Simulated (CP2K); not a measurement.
# [C2H3BCl2]+ (SMILES [CH2][CH+]B(Cl)Cl) at MNDO

Aim: the energy difference between two shapes of [C2H3BCl2]+ at MNDO, from 2 runs. 

The calculation is run with CP2K 2026.2.

3 further runs of the same task are left out: 3 set aside as unsound or not needed.

### 1 The structure to begin with

[C2H3BCl2]+ has 8 atoms, charge +1, and is taken as a doublet. SMILES: `[CH2][CH+]B(Cl)Cl`. Geometry: relaxed at GFN2-xTB. This is one conformer, not always the lowest.

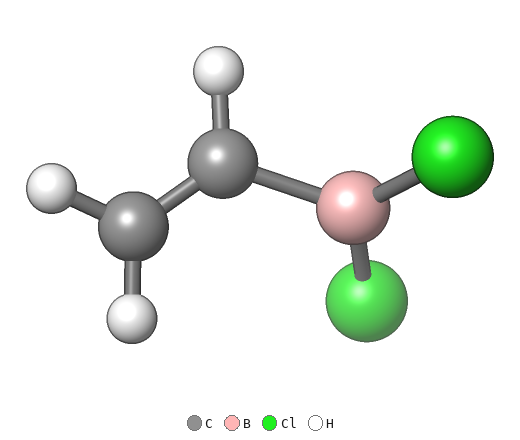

Viewed from a chosen angle; carbon grey, boron pink, chlorine green, hydrogen white.

### 2 Energy and forces at MNDO

Contents of molecule.pdb:

```
HETATM    1 C    MOL A   1       0.033  -0.814   1.031  1.00  0.00           C
HETATM    2 C    MOL A   1       0.068   0.333   0.405  1.00  0.00           C
HETATM    3 B    MOL A   1      -0.060   0.557  -1.204  1.00  0.00           B
HETATM    4 Cl   MOL A   1      -1.514  -0.055  -1.812  1.00  0.00          CL
HETATM    5 Cl   MOL A   1       1.174   1.349  -2.011  1.00  0.00          CL
HETATM    6 H    MOL A   1       0.262  -0.876   2.093  1.00  0.00           H
HETATM    7 H    MOL A   1      -0.175  -1.775   0.580  1.00  0.00           H
HETATM    8 H    MOL A   1       0.211   1.281   0.918  1.00  0.00           H
END
```

Contents of mol.inp:

```
&GLOBAL
  PROJECT_NAME mol
  RUN_TYPE ENERGY_FORCE
  PRINT_LEVEL MEDIUM
&END GLOBAL

&FORCE_EVAL
  METHOD QUICKSTEP
  &DFT
    CHARGE 1
    MULTIPLICITY 2
    UKS T
    &QS
      METHOD MNDO
      EPS_DEFAULT 1.0E-10
      &SE
        &COULOMB
          CUTOFF [angstrom] 50
          RC_RANGE [angstrom] 0
        &END COULOMB
        &EXCHANGE
          CUTOFF [angstrom] 50
          RC_RANGE [angstrom] 0
        &END EXCHANGE
      &END SE
    &END QS
    &POISSON
      PERIODIC NONE
      POISSON_SOLVER ANALYTIC
    &END POISSON
    &SCF
      SCF_GUESS ATOMIC
      EPS_SCF 1.0E-06
      MAX_SCF 80
      ADDED_MOS 8
      &DIAGONALIZATION
        ALGORITHM STANDARD
      &END DIAGONALIZATION
      &MIXING
        METHOD DIRECT_P_MIXING
        ALPHA 0.4
      &END MIXING
    &END SCF
    &PRINT
      &MOMENTS
        PERIODIC F
        REFERENCE COM
        MAX_MOMENT 1
      &END MOMENTS
      &MO ON
        ENERGIES T
        OCCUPATION_NUMBERS T
        NDIGITS 6
        &EACH
          QS_SCF 0
        &END EACH
        ADD_LAST NUMERIC
      &END MO
      &HIRSHFELD OFF
      &END HIRSHFELD
    &END PRINT
  &END DFT
  &SUBSYS
    ! vacuum box
    &CELL
      ABC 12.7 13.1 14.1
      PERIODIC NONE
    &END CELL
    &TOPOLOGY
      COORD_FILE_NAME molecule.pdb
      COORD_FILE_FORMAT PDB
      CONN_FILE_FORMAT OFF
      &CENTER_COORDINATES
      &END CENTER_COORDINATES
    &END TOPOLOGY
  &END SUBSYS
  ! extra output
  &PRINT
    &FORCES ON
    &END FORCES
  &END PRINT
&END FORCE_EVAL
```

Command:

```bash
$ OMP_NUM_THREADS=1 cp2k.psmp -i mol.inp > mol.out 2>&1
```

Output:

```text
CP2K| version string:                                       CP2K version 2026.2
[...]
 GLOBAL| Method name                                                        CP2K
[...]
 GLOBAL| Run type                                                   ENERGY_FORCE
[...]
                             - Atoms:                                          8
[...]
                             - Spherical basis functions:                     23
[...]
 Number of electrons:                                                         14
[...]
     1 P_Mix/Diag. 0.40E+00    0.0     0.45785843       -33.4095642275 -3.34E+01
[...]
    22 DIIS/Diag.  0.38E-06    0.0     0.00000073       -39.2802946358 -2.62E-11
  *** SCF run converged in    22 steps ***
  Core-core repulsion energy [eV]:                           1711.02927028141789
  Core Hamiltonian energy [eV]:                             -1699.20284723924965
  Two-electron integral energy [eV]:                        -2161.39519674970597
  Electronic energy [eV]:                                   -2779.90044561410241
  Total energy [eV]:                                        -1068.87117533268474
  Atomic reference energy [eV]:                              1077.26913455654744
  Heat of formation [kcal/mol]:                               193.66155571599344
[...]
 SE_DIPOLE| Moment [Debye]         -0.85265456       2.67038388      -7.89249792
 SE_DIPOLE| Derivative [a.u.]       0.00000000       0.00000000       0.00000000
 ENERGY| Total FORCE_EVAL ( QS ) energy [hartree]            -39.280294635772769
 FORCES| Atomic forces [hartree/bohr]
 FORCES|   Atom     x               y               z               |f|
 FORCES|      1  1.18288804E-03 -1.24106086E-01  7.68023837E-02   1.45953163E-01
 FORCES|      2  4.62801199E-03  1.31473764E-01 -1.13551822E-01   1.73783732E-01
 FORCES|      3  5.69782334E-03 -1.07916315E-02  6.27683818E-02   6.39436804E-02
 FORCES|      4 -3.20797187E-02 -1.00948635E-02 -1.82370377E-02   3.82570800E-02
 FORCES|      5  2.82826387E-02  1.76907020E-02 -2.15439705E-02   3.97116010E-02
 FORCES|      6  4.89294708E-03 -4.33333596E-03  1.02662974E-02   1.21702750E-02
 FORCES|      7 -7.02711950E-03 -1.10577539E-02 -4.50309263E-03   1.38539588E-02
 FORCES|      8 -5.57747089E-03  1.12192044E-02  7.99886022E-03   1.48647399E-02
 FORCES| Sum     3.40005801E-16  1.11022302E-16 -5.41233725E-16
 FORCES| Total atomic force                                       6.48740195E-16
[...]
```

Wall time 0.3 s (1 thread of Arm Neoverse V1, shared host).

### 3 The distorted shape at the same level

Contents of molecule.pdb:

```
HETATM    1 C    MOL A   1       0.062  -0.792   1.016  1.00  0.00           C
HETATM    2 C    MOL A   1       0.110   0.308   0.478  1.00  0.00           C
HETATM    3 B    MOL A   1      -0.060   0.523  -1.103  1.00  0.00           B
HETATM    4 Cl   MOL A   1      -1.432  -0.031  -1.832  1.00  0.00          CL
HETATM    5 Cl   MOL A   1       1.242   1.396  -2.056  1.00  0.00          CL
HETATM    6 H    MOL A   1       0.300  -0.892   1.957  1.00  0.00           H
HETATM    7 H    MOL A   1      -0.166  -1.741   0.580  1.00  0.00           H
HETATM    8 H    MOL A   1       0.281   1.212   0.954  1.00  0.00           H
END
```

Contents of molecule.inp:

```
&FORCE_EVAL
 METHOD Quickstep
 &DFT
  CHARGE 1
  MULTIPLICITY 2
  UKS T
  &QS
   METHOD MNDO
   EPS_DEFAULT 1.0E-10
   &SE
    &COULOMB
     CUTOFF [angstrom] 50
     RC_RANGE [angstrom] 0
    &END COULOMB
    &EXCHANGE
     CUTOFF [angstrom] 50
     RC_RANGE [angstrom] 0
    &END EXCHANGE
   &END SE
  &END QS
  &POISSON
   PERIODIC NONE
   POISSON_SOLVER ANALYTIC
  &END POISSON
  &SCF
   SCF_GUESS ATOMIC
   EPS_SCF 1.0E-06
   MAX_SCF 80
   ADDED_MOS 8
   &DIAGONALIZATION
    ALGORITHM STANDARD
   &END DIAGONALIZATION
   &MIXING
    METHOD DIRECT_P_MIXING
    ALPHA 0.4
   &END MIXING
  &END SCF
  &PRINT
   &MOMENTS
    PERIODIC F
    REFERENCE COM
    MAX_MOMENT 1
   &END MOMENTS
   &MO ON
    ENERGIES T
    OCCUPATION_NUMBERS T
    NDIGITS 6
    &EACH
     QS_SCF 0
    &END EACH
    ADD_LAST NUMERIC
   &END MO
   &HIRSHFELD OFF
   &END HIRSHFELD
  &END PRINT
 &END DFT
 &SUBSYS
  &CELL
   ABC 12.7 13.1 14
   PERIODIC NONE
  &END CELL
  &TOPOLOGY
   COORD_FILE_NAME molecule.pdb
   COORD_FILE_FORMAT PDB
   CONN_FILE_FORMAT OFF
   &CENTER_COORDINATES
   &END CENTER_COORDINATES
  &END TOPOLOGY
 &END SUBSYS
 &PRINT
  &FORCES ON
  &END FORCES
 &END PRINT
&END FORCE_EVAL

&GLOBAL
 PROJECT molecule
 RUN_TYPE ENERGY_FORCE
 PRINT_LEVEL MEDIUM
&END GLOBAL
```

Command:

```bash
$ OMP_NUM_THREADS=1 cp2k.psmp -i molecule.inp > molecule.out 2>&1
```

Output:

```text
CP2K| version string:                                       CP2K version 2026.2
[...]
 GLOBAL| Method name                                                        CP2K
[...]
 GLOBAL| Run type                                                   ENERGY_FORCE
[...]
                             - Atoms:                                          8
[...]
                             - Spherical basis functions:                     23
[...]
 Number of electrons:                                                         14
[...]
     1 P_Mix/Diag. 0.40E+00    0.0     0.45766988       -33.2405540534 -3.32E+01
[...]
    28 DIIS/Diag.  0.12E-06    0.0     0.00000077       -39.2183114990  4.76E-13
  *** SCF run converged in    28 steps ***
  Core-core repulsion energy [eV]:                           1716.60557766363991
  Core Hamiltonian energy [eV]:                             -1703.64693618417186
  Two-electron integral energy [eV]:                        -2160.28633977026038
  Electronic energy [eV]:                                   -2783.79010606930206
  Total energy [eV]:                                        -1067.18452840566238
  Atomic reference energy [eV]:                              1077.26913455654744
  Heat of formation [kcal/mol]:                               232.55656093376098
[...]
 SE_DIPOLE| Moment [Debye]          0.21013672       3.33234627      -8.26611278
 SE_DIPOLE| Derivative [a.u.]       0.00000000       0.00000000       0.00000000
 ENERGY| Total FORCE_EVAL ( QS ) energy [hartree]            -39.218311499014391
 FORCES| Atomic forces [hartree/bohr]
 FORCES|   Atom     x               y               z               |f|
 FORCES|      1 -2.68101249E-02 -2.43503612E-01  5.09513465E-02   2.50217569E-01
 FORCES|      2  1.21319349E-03  2.33393139E-01 -1.99554808E-01   3.07076457E-01
 FORCES|      3  8.82539574E-02  4.34540244E-02  7.95581174E-03   9.86929996E-02
 FORCES|      4 -5.28055738E-02 -1.87531926E-02 -2.58131152E-02   6.16962542E-02
 FORCES|      5 -3.04634714E-02 -2.24840271E-02  2.78070525E-02   4.69764487E-02
 FORCES|      6  3.84152678E-02 -2.21867264E-02  1.23387181E-01   1.31119716E-01
 FORCES|      7 -1.66530559E-02 -2.57534456E-02 -1.39923671E-02   3.37097993E-02
 FORCES|      8 -1.15019275E-03  5.58338408E-02  2.92588987E-02   6.30462043E-02
 FORCES| Sum    -4.23272528E-16  2.49800181E-16 -1.09634524E-15
 FORCES| Total atomic force                                       1.20147103E-15
[...]
```

Run time: 0.32 s. Hardware: 1 thread of Arm Neoverse V1, shared host.

### 4 What came out

Level: MNDO.

```
                                                  quantity           value
                                 first shape: total energy    -39.28029 Eh
           first shape: HOMO energy (highest over α and β)       -17.14 eV
            first shape: LUMO energy (lowest over α and β)        -9.60 eV
    first shape: heat of formation at this unrelaxed shape  193.7 kcal/mol
                     first shape: largest force on an atom      8.936 eV/Å
                             distorted shape: total energy    -39.21831 Eh
       distorted shape: HOMO energy (highest over α and β)       -17.09 eV
        distorted shape: LUMO energy (lowest over α and β)       -10.41 eV
distorted shape: heat of formation at this unrelaxed shape  232.6 kcal/mol
                 distorted shape: largest force on an atom     15.791 eV/Å
                    energy change with the atoms displaced        1.687 eV
```

In words: With the atoms displaced the energy rises by 1.69 eV (163 kJ/mol). The first shape isn't relaxed at this level, so the change isn't measured from a minimum. The largest force (first shape) is 8.94 eV/Å: too large for a shape near rest, so the state or the gradient is in doubt.
